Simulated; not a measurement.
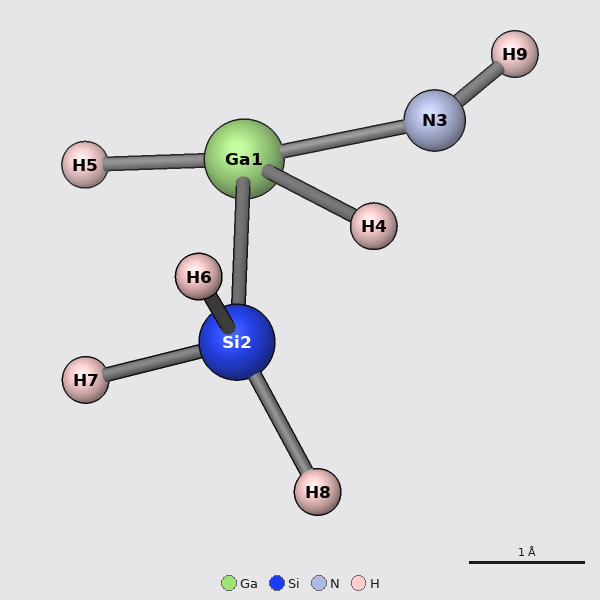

Source: calculation with the program.

The view is orthographic, and the bar gives the scale. Geometry: start.

Write Cartesian coordinates in Å in the frame of the picture: x to the right, y up, z towards the viewer, origin at the mean of the atomic positions.

```xyz
9
GaH6NSi
Ga  -0.28   0.76  -1.21
Si  -0.35  -0.84   1.00
N    1.38   1.10  -0.78
H    0.85   0.17   0.26
H   -1.67   0.71  -1.90
H   -0.68  -0.27   2.35
H   -1.67  -1.17   0.35
H    0.36  -2.15   1.17
H    2.08   1.68  -1.25
```

Run time: the PBE0-D4/def2-SVP run behind this (9 atoms in its input) took 2 min on 4 threads of Intel Xeon at 2.5 GHz. The host was shared with other jobs. The program was a development build.
